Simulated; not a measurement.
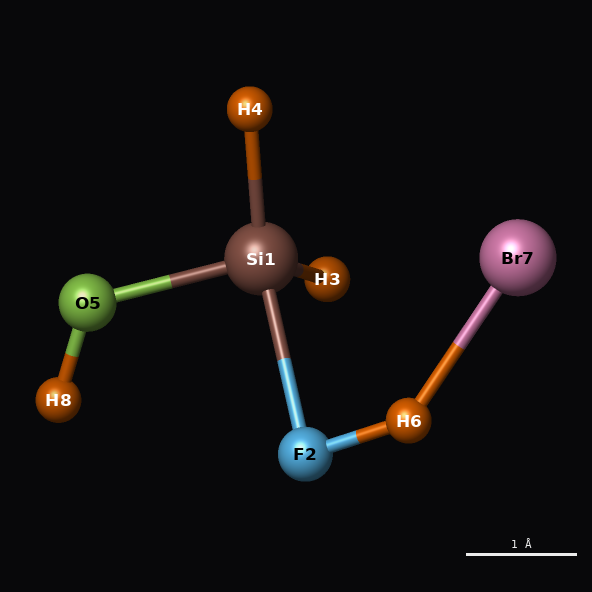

The view is orthographic, and the bar gives the scale. The computed structure is the end point of a PBE0-D4/def2-TZVP saddle-point search.

Give an XYZ file in the frame of the picture: x to the right, y up, z towards the viewer, origin at the mean of the atomic positions.

```xyz
8
BrFH4OSi
Si  -0.14   0.47  -0.24
F    0.26  -1.31   0.41
H    0.46   0.28  -1.56
H   -0.25   1.84   0.30
O   -1.73   0.07  -0.18
H    1.20  -1.01   0.76
Br   2.20   0.48   0.94
H   -2.00  -0.82  -0.43
```

Time and hardware: the calculation behind this (8 atoms in its input) took 23 s (wall time) on 4 threads of Arm Neoverse V1. The host was shared, so the time is rough. The program was a development build.
